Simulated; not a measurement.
H3In

| atom | x (Å) | y (Å) | z (Å) |
| --- | --- | --- | --- |
| In | 0.0001 | 0.0000 | -0.0002 |
| H | 1.7242 | -0.0286 | 0.0134 |
| H | -0.8372 | 1.5074 | -0.0180 |
| H | -0.8870 | -1.4787 | 0.0047 |

Geometry: PBE0-D4/def2-TZVP; core potentials replace the inner electrons of In.

Computed with an electronic-structure code, RKS PBE0-D4/def2-TZVP.

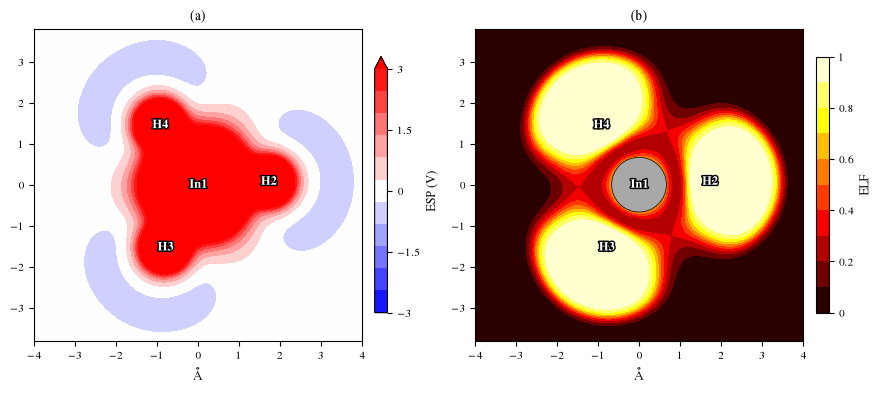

Figure 1. (a) molecular electrostatic potential; (b) ELF on the molecular plane. Grey discs cover the atomic cores in the ELF map.

Q: What does the map show?

A: The section cuts through In and H sites. In–H (1.72 Å): the ELF climbs to about 1 towards the hydrogen. In this plane, outside the dense part of the molecule, the potential is most negative (−0.4 V) near H2, H3 and H4.

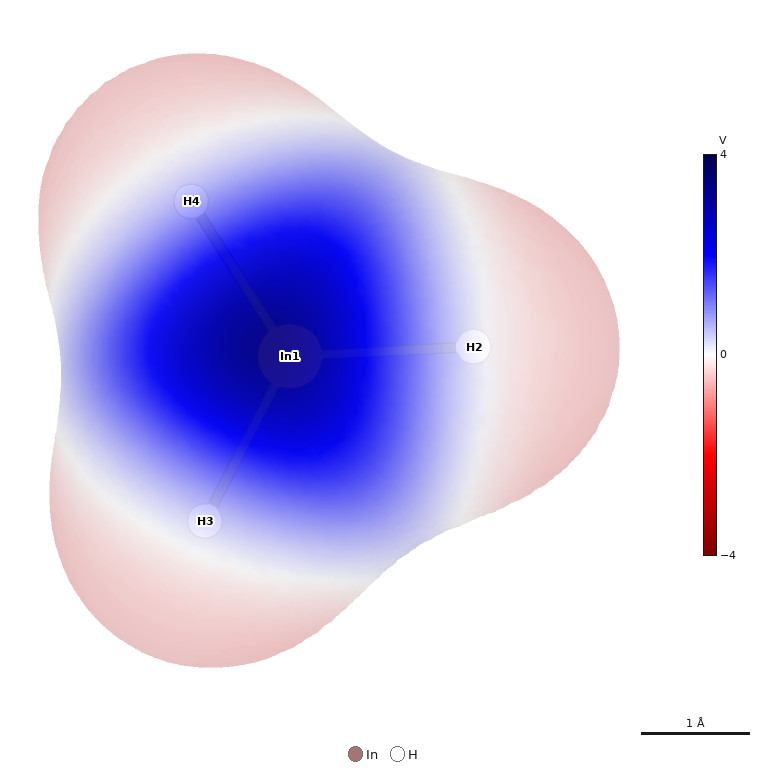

Figure 2. The molecular electrostatic potential painted on the density surface at 0.002 e/bohr³, seen across its widest extent; the colour scale runs from red (negative) to blue (positive).

Q: Where is the surface potential most negative and most positive?

A: The most negative region (about −0.4 V) lies over H2, H3 and H4, the most positive (about +3.2 V) over In1.

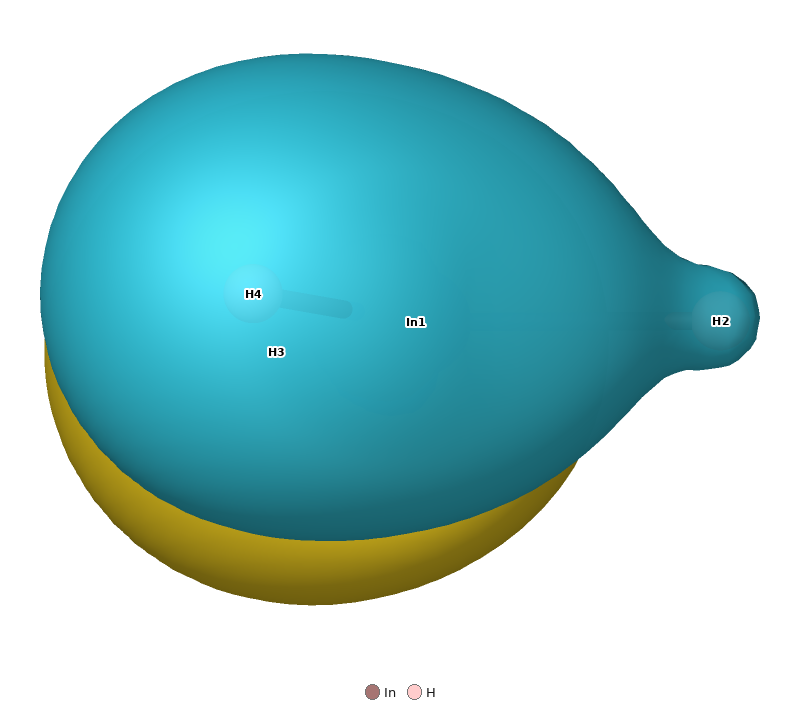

Figure 3. The HOMO at ±0.08 Å⁻³ᐟ² (yellow and cyan are the two phases), seen from one side.

Q: What is the character of this orbital?

A: Its weight (Hirshfeld) is mainly on In1 (about 40 %), H3 (about 30 %) and H4 (about 30 %); it is symmetric in the molecular plane (an in-plane orbital: σ, lone-pair or in-plane π type). It is one of a degenerate set, so its orientation is arbitrary. Its energy is −8.17 eV.

The PBE0-D4/def2-TZVP single point behind this (4 atoms in its input) took 0.3 s on 4 threads of Arm Neoverse V2. Command: `dft run in.yaml --threads 4 --pin off --events-out ev --progress --plain --max-ram 3916MiB`. The host was shared with other jobs. The program was a development build.
